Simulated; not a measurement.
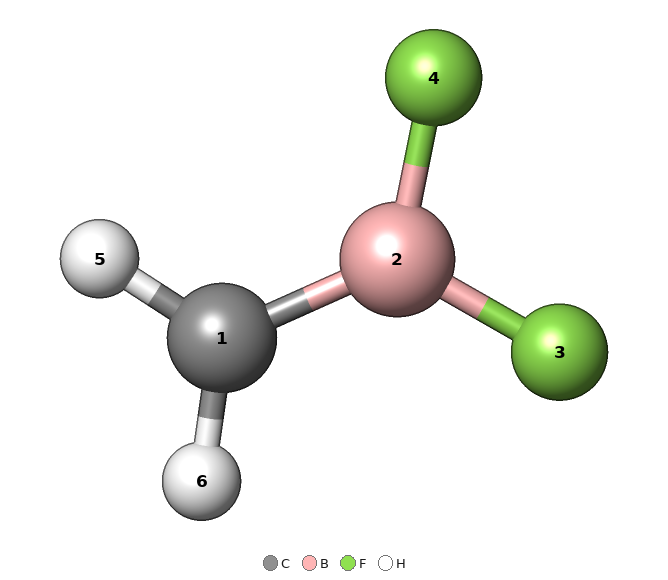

Charge −1, singlet. The geometry was computed by an optimisation with PBE-D4/def2-SVPD. No frequency run is at hand to confirm it as a minimum.

How are the neighbours of atom 1 arranged?

Answer. C1 has 3 neighbours (B2 at 1.46, H5 at 1.10, H6 at 1.10 Å); the arrangement is trigonal planar.

What is the geometry at B2?

Answer. B2 has 3 neighbours (C1 at 1.46, F3 at 1.41, F4 at 1.41 Å); the arrangement is trigonal planar.

Run time: a run of the calculation behind this (6 atoms in its input) took 33 s on 2 threads of Arm Neoverse V2. The host was shared, and the program was a development build.
